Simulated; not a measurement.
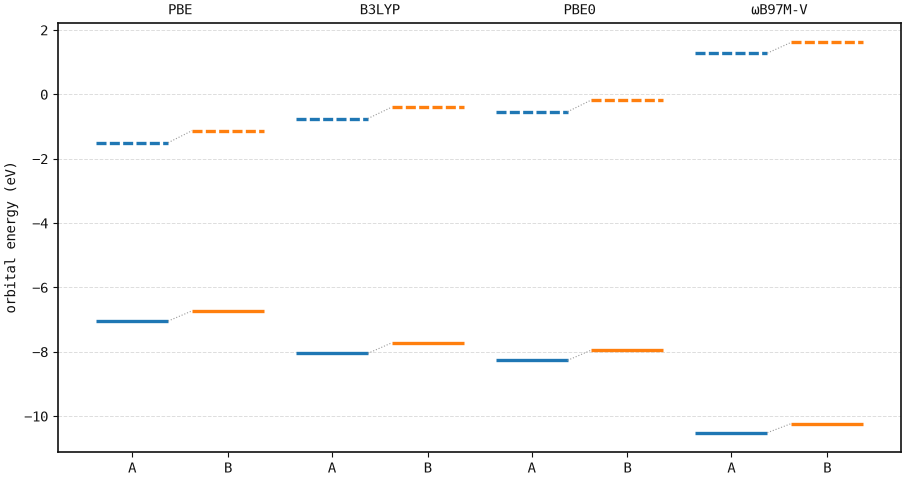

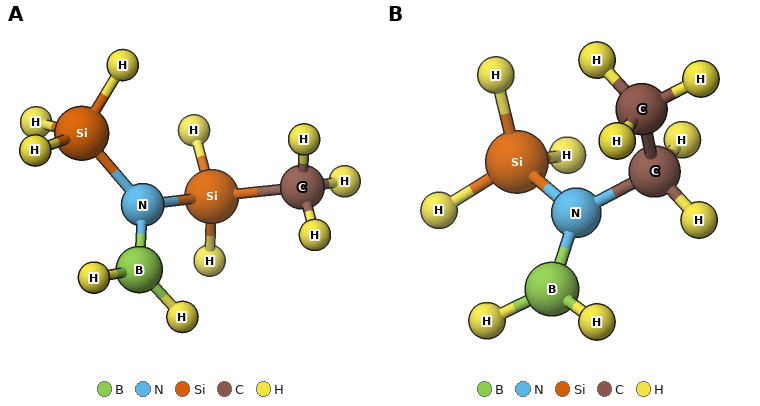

One change: A, CH₁₀BNSi₂ (SMILES BN([SiH3])[SiH2]C), becomes B, C₂H₁₀BNSi (SMILES BN([SiH3])CC). CH₅Si (bound through Si) on N is replaced by C₂H₅. HOMO (solid) and LUMO (dashed) computed in def2-TZVPP at PBE0-D4/def2-TZVP geometries, both minima by their frequencies, gas phase. Empty levels above zero depend strongly on the basis.

Question: What does the change do to HOMO and LUMO?

Answer: PBE: the HOMO rises by 0.32 eV, the LUMO rises by 0.38 eV, and the separation goes from 5.54 to 5.60 eV. B3LYP: the HOMO rises by 0.33 eV, the LUMO rises by 0.36 eV, and the separation goes from 7.30 to 7.32 eV. PBE0: the HOMO rises by 0.32 eV, the LUMO rises by 0.37 eV, and the separation goes from 7.72 to 7.77 eV. ωB97M-V: the HOMO rises by 0.28 eV, the LUMO rises by 0.34 eV, and the separation goes from 11.79 to 11.85 eV.

Question: Do the functionals agree on the effect?

Answer: They agree on the direction for both levels; the HOMO shift lies between 0.28 and 0.33 eV and the LUMO shift between 0.34 and 0.38 eV, while the separations themselves differ by up to 6.3 eV between functionals.

Note: one conformer of each flexible molecule.
